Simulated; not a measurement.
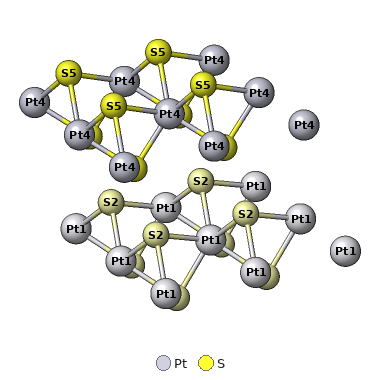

Two computed energy maps of cells of PtS₂. The picture above is the structure of the first map (first grid point; the lower layer is drawn fainter).

Map 1

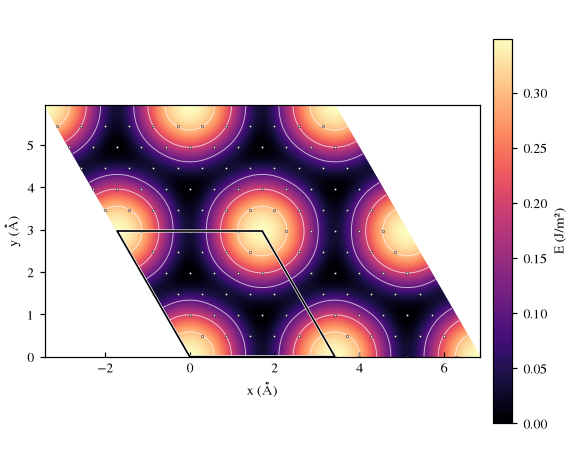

A bilayer of two PtS₂ sheets of the 1H type (6 atoms in the cell). The upper layer of a bilayer is slid over the lower one; relaxed at each slide: the heights of all atoms; the origin of the map has S6 above S2. Places are given modulo a cell vector. The map is drawn in real space over the plane of the slide. The grid has 6 × 6 points; 7 points were computed and 29 follow by symmetry. Energies: J/m², counted from the lowest grid point. These are results of DFT PBE+D3(BJ), scalar-relativistic, plane waves, PAW, not measurements. Settings: cutoff 420 eV, k-mesh 12×12×1, gaussian smearing 0.1 eV, no spin polarisation.

In the figure: a smooth colour map with a few white contour lines, dots at the grid points, the outline of one cell of the 2 × 2 shown. Between grid points the surface is interpolated.

Map 2

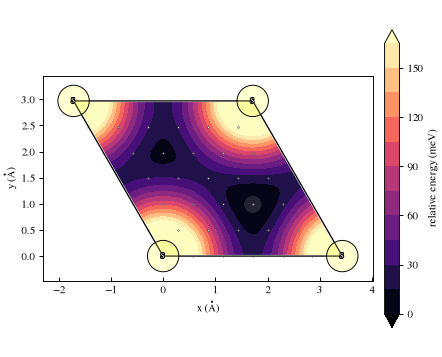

N₂ on a two-dimensional sheet of PtS₂ of the 1H type (12 atoms of substrate and one adsorbate in a 2 × 2 cell). N2 is moved over the surface cell at a fixed height above a rigid substrate; the origin of the map has the adsorbate above S5; the height is held at 2.70 Å. Places are given modulo a cell vector. The map is drawn in real space over the plane of the surface. The grid has 6 × 6 points; 10 points were computed and 26 follow by symmetry. Places are given in fractions of the 1 × 1 surface cell. Energies: meV, counted from the lowest grid point. At a fixed height the lowest place need not be the adsorption site. The calculation used an electronic-structure code, DFT PBE+D3(BJ), scalar-relativistic, plane waves, PAW. Settings: cutoff 420 eV, k-mesh 6×6×1, gaussian smearing 0.1 eV, no spin polarisation.

Drawn: filled contours, dots at the grid points, labelled circles for the atoms of the top layer and small ones for the second layer, the outline of one cell of the plane, one colour for all values above the top of the scale. Between grid points the surface is interpolated.

Summarise the maps one by one.

Map 1: The lowest grid point is at (2/6, 4/6) of the cell vectors; the map holds 2 wells of about this depth. The highest grid point, (0/6, 0/6) of the cell vectors, lies 0.349 J/m² above the lowest. On the interpolated surface the easiest way out of the lowest well to a well of about the same depth near (4/6, 2/6) of the cell vectors passes a barrier of about 0.033 J/m². Facing atoms of the upper layer at the lowest point: S above a hollow, the Pt behind them above S; at the highest: S above S, the Pt behind them above Pt. The relaxed distance between the facing planes is 2.19 Å at the lowest and 2.99 Å at the highest point.
Map 2: The lowest grid point is at a threefold hollow over a second-layer Pt atom, (4/6, 2/6) of the cell vectors. A higher local minimum lies near a threefold hollow, (2/6, 4/6) of the cell vectors (11 meV above the lowest at that grid point). The highest grid point, the top site over a surface S atom, (0/6, 0/6) of the cell vectors, lies 251 meV above the lowest. On the interpolated surface the easiest way out of the lowest well to the well at a threefold hollow, (2/6, 4/6) of the cell vectors passes a barrier of about 25 meV.

Run times: of two timed runs behind this (inputs of 6 to 14 atoms), the shorter took 6 min of wall time and the longer 49 min, on one thread of Arm Neoverse N1 or Intel Xeon 6975P-C (Granite Rapids). Launch command: `dft run input.yaml --threads 1 --pin off --max-ram 3072MiB --backend cpu --events-out ev --progress --plain --runs-dir out`. The hosts were shared, so the times are rough. The program was a development build.
